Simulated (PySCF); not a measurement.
C2H7N (Ethylamine)

Input file:

```
{"job": {"xc": "wB97X-D", "basis": "pcSseg-2", "kind": "nmr", "pop": true}, "charge": 0, "multiplicity": 1}
C      1.034448    -0.235430    -0.156083
C     -0.238291     0.600749    -0.093012
N     -1.440824    -0.099958     0.311847
H      1.269695    -0.673510     0.828307
H      0.927044    -1.067179    -0.872249
H      1.903381     0.365476    -0.470230
H     -0.424666     1.059689    -1.079475
H     -0.086220     1.448114     0.597874
H     -1.624918    -0.876299    -0.321956
H     -1.310767    -0.516999     1.232451
```

Launched as:

```sh
OMP_NUM_THREADS=1 python ens_run.py task.json out
```

Geometry: PBE0-D3(BJ)/def2-SVP.

The calculation used PySCF 2.14.0, wB97X-D/pcSseg-2, SCF density, gas phase, non-relativistic.

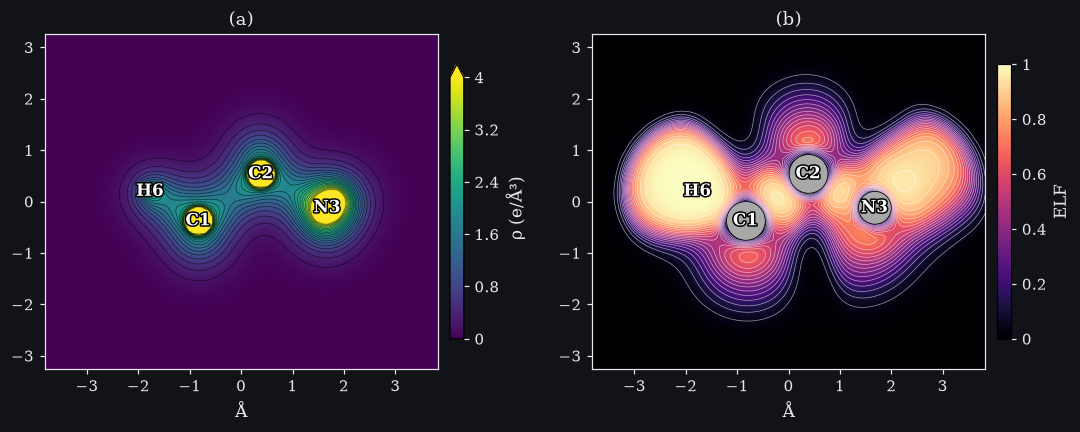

Figure 1. (a) total electron density; (b) electron localisation function on the plane of atoms C1, C2 and N3. Grey discs cover the atomic cores in the ELF map.

### What do the fields say about this system?

Atoms in the plane: C, N and H.
C–N (1.45 Å): ρ is about 2 e/Å³ halfway; the ELF peaks at about 0.95 between the atoms (a shared electron pair).
C–C (1.52 Å): ρ at the midpoint is about 1.7 e/Å³; the ELF peaks at about 0.95 between the atoms, as expected for localised, covalent bonding.
C–H (1.10 Å): ρ at the midpoint is about 1.9 e/Å³; the ELF climbs to about 1 towards the hydrogen, as it does in any bond to H: a covalent bond by its length.
The ELF also peaks beside N3, away from the bonds: lone-pair regions.

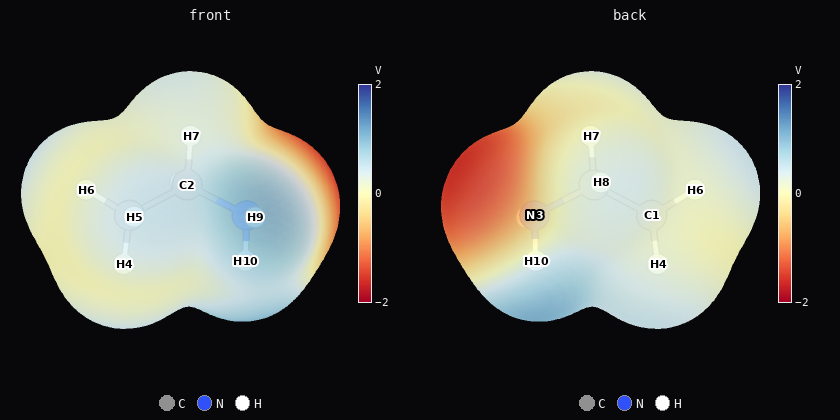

Figure 2. The electrostatic potential painted on the density surface at 0.001 e/bohr³, seen from the front and from behind; red is negative and blue positive.

### Describe the electrostatic potential map.

The most negative region (about −1.6 V) lies over N3, the most positive (about +1.1 V) over H9 and H10. N3 is a likely acceptor of a hydrogen bond.

### What dipole moment does the calculation give?

Its dipole moment is 1.37 D.

Run time: the wB97X-D/pcSseg-2 NMR shielding run behind this (10 atoms in its input) took 18 s of wall time on one thread of Arm Neoverse V1, with a peak memory of 0.97 GiB. The host was shared with other jobs.
